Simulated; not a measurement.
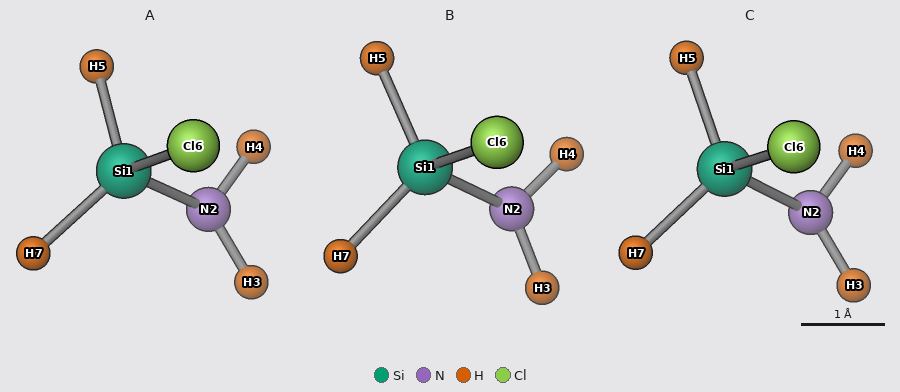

3 geometries from one relaxation of SiNH4Cl, in shuffled order. A ball-and-stick model, seen from a free direction.

The run was meant to prepare an end point of a later path (reaction) calculation, from a guessed geometry; whether the relaxed structure still is that end point isn't judged here.

Theory: RKS LDA/6-31G* in the program. Set-up: no spin polarisation; force threshold 0.03 eV/Å; at most 50 steps.

Order the frames from highest to lowest energy.

Answer. A, C, B. They are steps 0, 1, 6, at +19.9 kJ/mol, +3.80 kJ/mol relative to the last. Over 6 geometry steps the energy falls by 19.9 kJ/mol. The largest force component goes from 1.7 to 0.0031 eV/Å. H5 moves most after the best rigid fit: 0.31 Å. By element the largest moves are H 0.31 Å, Cl 0.10 Å, Si 0.10 Å, N 0.04 Å. Among the contacts that change: Si1–N2 1.758 → 1.707 Å, Si1–H5 1.460 → 1.494 Å, Si1–Cl6 2.071 → 2.083 Å. Among the angles between lasting bonds that change: N2–Si1–H5 90.7° → 107.7°, H5–Si1–Cl6 111.7° → 105.8°, H5–Si1–H7 118.3° → 113.8°. The run took 9.4 s on 1 thread of Arm Neoverse V1, with other jobs on the host, peak memory 0.12 GiB.
